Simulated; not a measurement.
## Run report: CaTlCl3, single-point calculation

The run: single-point calculation of CaTlCl3 (5 atoms in the cell). Method and program: DFT PBE, scalar-relativistic, plane waves, PAW, no spin polarisation.

The structure was made by swapping elements on the sites of another compound; it need not be a known phase. It belongs to a series of runs on one base structure; here: KIO3 type (R3m, No. 160). Figures and captions count atoms from 1; the log counts them from 0 in places.

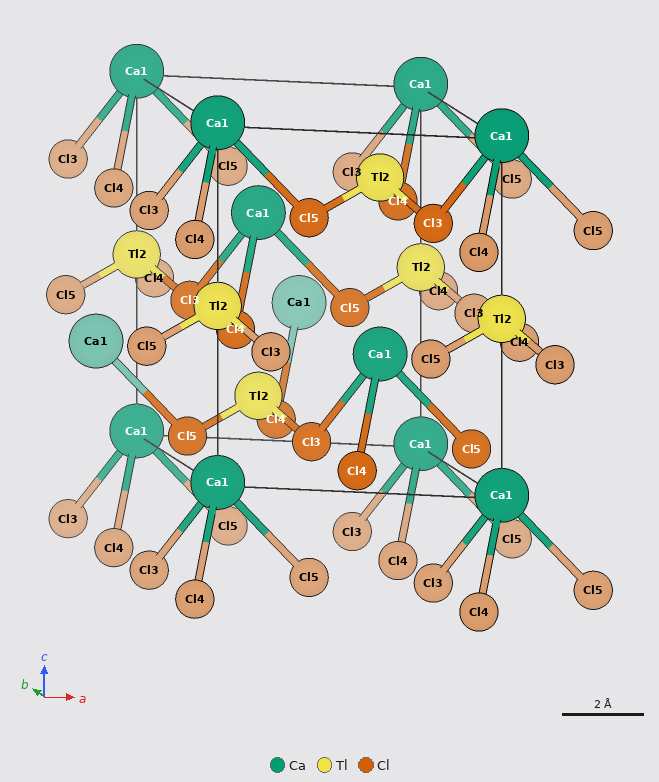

Figure 1. The structure as given in the input (ball-and-stick view of the cell 3 times as large as that of the calculation, set on its symmetry axes, seen slightly off an axis; neighbours outside the cell are drawn fainter; atoms are numbered from 1 in the order of the input).

Input file:
```yaml
crystal:
  lattice:
    - [3.6200010173, 2.0900085618, 3.0165542697]
    - [-3.6200010173, 2.0900085618, 3.0165542697]
    - [0.0, -4.1800171236, 3.0165542697]
  atoms:
    - { symbol: Ca, position: [0.0093, 0.0093, 0.0093] }
    - { symbol: Tl, position: [0.5, 0.5, 0.5] }
    - { symbol: Cl, position: [0.5442, 0.1072, 0.5442] }
    - { symbol: Cl, position: [0.5442, 0.5442, 0.1072] }
    - { symbol: Cl, position: [0.1072, 0.5442, 0.5442] }
basis:
  ecutwfc: 420
kpoints:
  mp_grid: { grid: [6, 6, 6] }
hamiltonian:
  xc: pbe
scf:
  occupations: { method: gaussian, width: 0.1 }
  lower_state_search: "off"
output:
  forces: true
  stress: true
  eigenvalues: true
```

Run as:
```bash
dft run input.yaml --threads 1 --pin off --max-ram 2560MiB --backend cpu --events-out ev --progress --plain --runs-dir out
```

The program's output:
```
Engine: dft, aarch64-unknown-linux-gnu
Pseudopotentials: kind: paw
Pseudopotential: Ca, paw, valence charge 10, recommended cutoff 420 eV (normal), Ca.paw
Pseudopotential: Tl, paw, valence charge 13, recommended cutoff 420 eV (normal), Tl.paw
Pseudopotential: Cl, paw, valence charge 7, recommended cutoff 420 eV (normal), Cl.paw
Functional definition: PBE
  parameter kappa = 0.804
  parameter beta = 0.06672455060314922
  exchange = pbe_x(kappa = kappa, mu = beta*pi^2/3)
  correlation = pbe_c(beta = beta)
Crystal: 5 atoms, lattice volume = 136.936 Å³
Basis set: ecut = 420 eV, 2675 PW (Γ), exchange–correlation on 72×72×72 points (8 copies of the dense FFT grid, shifted against one another)
Bands: 27, of which v1, the nominal top of the filled ones, is band 22 counted from 1 (21 counted from 0)
Symmetry: 6 space group operations
Space group: R3m (ITA 160), of the structure as read, at distance tolerance 5.2e-5 Å
k-points: 32 of 216 (time reversal used)
Non-local potential: Ca, projectors of the file, l = 0: 3, l = 1: 2, l = 2: 2
Non-local potential: Tl, projectors of the file, l = 0: 2, l = 1: 2, l = 2: 2, l = 3: 1
Non-local potential: Cl, projectors of the file, l = 0: 2, l = 1: 2, l = 2: 2
PAW form: soft (Blöchl's): semilocal exchange-correlation on the pseudo side does not see the compensation charge
PAW one-centre angular grid: Ca, 110 points (default); XC on 64 Gauss nodes
PAW one-centre angular grid: Tl, 590 points (default); XC on 64 Gauss nodes
PAW one-centre angular grid: Cl, 110 points (default); XC on 64 Gauss nodes
Initial density: superposition of atomic densities (neutral atoms: chi_scale 0, normalization atom), corrected by the library's trained network
Initial wavefunctions: pseudopotential atomic-orbital guess
Functional: x = pbe(κ = 0.804, μ = 0.2195149727645171), c = pbe(β = 0.06672455060314922)
SCF iter   1: F=—  HF=-16496.199282 eV  |F-HF|=—  |Δ(HF+E_count)|=         —  Δρ=9.20e-3  dr2=4.38e-1  ethr=1.77e-3  ⟨swp⟩=8.4  Hψ=4747  notcnv=0
preconditioner: auto → Kerker (q_TF=auto, 2.258 Å⁻¹)  [metal: Δε(μ)=0.008 eV  Ē_g=9.220 eV  σ=0.100 eV  W_gap=0.05  n_scr=26 (ndim 8)  ℏωp=17.4 eV  f_vac=0.000  D(μ)=4.05/eV (n_scr^D=26)]
SCF iter   2: F=—  HF=-16496.132183 eV  |F-HF|=—  |Δ(HF+E_count)|=   6.71e-2  Δρ=3.82e-3  dr2=8.13e-2  ethr=9.96e-4  ⟨swp⟩=2.4  Hψ=1287  notcnv=0  defer=7
SCF iter   3: F=—  HF=-16496.116717 eV  |F-HF|=—  |Δ(HF+E_count)|=   1.55e-2  Δρ=1.33e-3  dr2=9.35e-3  ethr=1.85e-4  ⟨swp⟩=2.1  Hψ=1001  notcnv=0  defer=7
SCF iter   4: F=—  HF=-16496.115502 eV  |F-HF|=—  |Δ(HF+E_count)|=   1.22e-3  Δρ=5.05e-4  dr2=4.43e-4  ethr=2.13e-5  ⟨swp⟩=2.8  Hψ=1302  notcnv=0  defer=7
SCF iter   5: F=—  HF=-16496.115592 eV  |F-HF|=—  |Δ(HF+E_count)|=   9.06e-5  Δρ=1.44e-4  dr2=7.79e-5  ethr=1.01e-6  ⟨swp⟩=2.1  Hψ=1368  notcnv=0  defer=7
SCF iter   6: F=—  HF=-16496.115633 eV  |F-HF|=—  |Δ(HF+E_count)|=   4.05e-5  Δρ=4.55e-5  dr2=6.00e-6  ethr=1.77e-7  ⟨swp⟩=2.8  Hψ=1240  notcnv=0  defer=6
SCF iter   7: F=—  HF=-16496.115636 eV  |F-HF|=—  |Δ(HF+E_count)|=   3.57e-6  Δρ=1.66e-5  dr2=7.38e-7  ethr=1.36e-8  ⟨swp⟩=2.0  Hψ=1533  notcnv=0  defer=6
SCF iter   8: F=—  HF=-16496.115637 eV  |F-HF|=—  |Δ(HF+E_count)|=   3.56e-7  Δρ=5.79e-6  dr2=1.19e-7  ethr=2.27e-10  ⟨swp⟩=8.7  Hψ=4351  notcnv=0
SCF iter   9: F=-16496.115637 eV  HF=-16496.115637 eV  |F-HF|=3.98e-9  |Δ(HF+E_count)|=   2.46e-8  Δρ=2.16e-6  dr2=1.11e-8  ethr=2.27e-10  ⟨swp⟩=4.1  Hψ=3099  notcnv=0
SCF 1 converged in 9 iterations: F = -16496.115637 eV  dr2 = 1.11e-8
  greatest PAW one-centre occupation: 0.995 electrons in one spin orbital (limit 2), on the Ca atom at site 0 (counted from 0), in its partial waves of l = 0
SCF converged after 9 iterations
Free energy (F): -16496.115637 eV
Harris-Foulkes:  -16496.115637 eV  (|F-HF|=3.98e-9)
Internal energy: -16496.096330 eV  (E = F + TS)
E sigma→0 (E₀):  -16496.105983 eV
Entropy (-TS):   -0.019307 eV (-3.861 meV/atom)
Fermi energy:    7.790360 eV
--- Per-component energies (eV) ---
  E_band       = -260.551017
  E_kinetic    = 1120.342106
  E_local      = -3047.081137  (includes V_loc(G=0)·N_el)
  E_nonlocal   = 471.231320
  E_hartree    = 1108.894502
  E_xc         = -695.124903
  E_vxc        = -687.305684  (∫ρ·V_xc dr)
  E_paw        = -13005.879549  (= ΣΔE_a)
  E_vpaw       = -335.527603  (= ΣTr[D̂ρ^β])
  E_aug_tail   = 0.000298  (compensation charges beyond the density's cutoff)
  E_ewald      = -2448.478967
  E_smearing   = -0.019307  (= −TS)
  E_closure    = -0.000000  (closes the sum)
  Σ components = -16496.115637   (vs F -16496.115637, Δ=0.00e0)
--- Forces (eV/Å), atoms counted from 1 ---
  atom   1  Ca    -0.00000000    -0.00000000    -0.47086331
  atom   2  Tl     0.00000000    -0.00000000    15.54184041
  atom   3  Cl     9.46778362    -5.46622742    -5.02364678
  atom   4  Cl     0.00000000    10.93245485    -5.02364678
  atom   5  Cl    -9.46778362    -5.46622742    -5.02364678
  max |Σ_I F_I| component: 3.68e-5 eV/Å
--- Stress (GPa, compression-positive) ---
       35.531370       0.000000       0.000000
        0.000000      35.531370       0.000000
        0.000000       0.000000      18.841991
  P = ⅓ Tr σ = 29.9682 GPa (299.682 kbar)
--- Band table (eV; the first three rows and the last of 32) ---
  k-point 0: bands = ["-36.9031", "-17.8322", "-17.8322", "-17.8211", "-11.6721", "-11.1967", "-11.1967", "-5.8905", "-5.8905", "-5.6613", "-5.0073", "-5.0073", "-1.3653", "0.2911", "0.2911", "1.9888", "2.3437", "2.4619", "2.4619", "3.1802", "3.1802", "5.4403", "6.6831", "7.8276", "7.8276", "8.3413", "8.4025"]
  k-point 1: bands = ["-36.9031", "-17.8327", "-17.8321", "-17.8213", "-11.6419", "-11.1958", "-11.1920", "-5.8969", "-5.8938", "-5.6654", "-5.1501", "-5.0066", "-1.4119", "0.3433", "0.4457", "1.9045", "2.3032", "2.4226", "2.4366", "3.1389", "3.1420", "5.8178", "6.9418", "7.9288", "7.9316", "8.3177", "8.4998"]
  k-point 2: bands = ["-36.9031", "-17.8338", "-17.8320", "-17.8217", "-11.5805", "-11.1941", "-11.1812", "-5.9096", "-5.9019", "-5.6715", "-5.4255", "-5.0052", "-1.4728", "0.4550", "0.7738", "1.6532", "2.2301", "2.3338", "2.3706", "3.0640", "3.1027", "6.6991", "7.6198", "8.1598", "8.1752", "8.3520", "8.6770"]
  k-point 31: bands = ["-36.9030", "-17.8340", "-17.8340", "-17.8232", "-11.2998", "-11.1624", "-11.1624", "-5.9490", "-5.9490", "-5.6793", "-5.6755", "-5.6755", "-2.7240", "1.0418", "1.3524", "1.3524", "2.5520", "2.5520", "2.8818", "3.8022", "3.8022", "7.5347", "8.1733", "8.3151", "8.3151", "8.7075", "8.7075"]
```

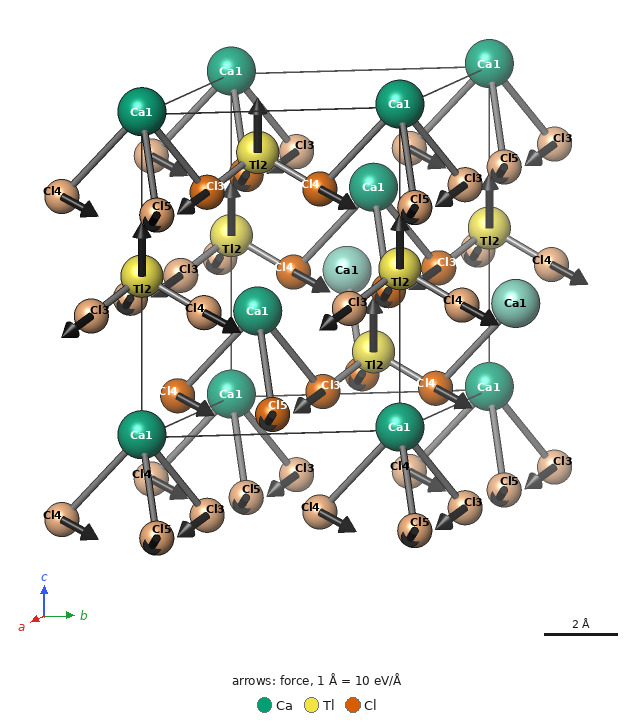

Figure 2. Forces on the atoms as black arrows (ball-and-stick view of the cell 3 times as large as that of the calculation, set on its symmetry axes, seen slightly off an axis; neighbours outside the cell are drawn fainter; atoms are numbered from 1 in the order of the input); the smallest are left out. The largest act on Tl2 (15.54 eV/Å); all 3 Cl atoms (12.03 eV/Å). The geometry is not a stationary point of this energy.

Key numbers:

```csv
quantity,value
outcome,converged
space group (tolerance 0.01 Å),R3m (160)
electrons treated,44
free energy,−16496.1156 eV
Fermi energy,7.790 eV
gap on the k-point mesh,none (metallic)
pressure,29.97 GPa
largest force (length of the vector),15.542 eV/Å
hardware,"1 thread of Arm Neoverse V2, 24 GiB of memory available, shared host"
wall time,12 s
peak memory,0.37 GiB
```

Remarks:

Spin–orbit coupling is left out, which matters for Tl. The cell is under a pressure of 30 GPa at this level, so it is not at its equilibrium volume.
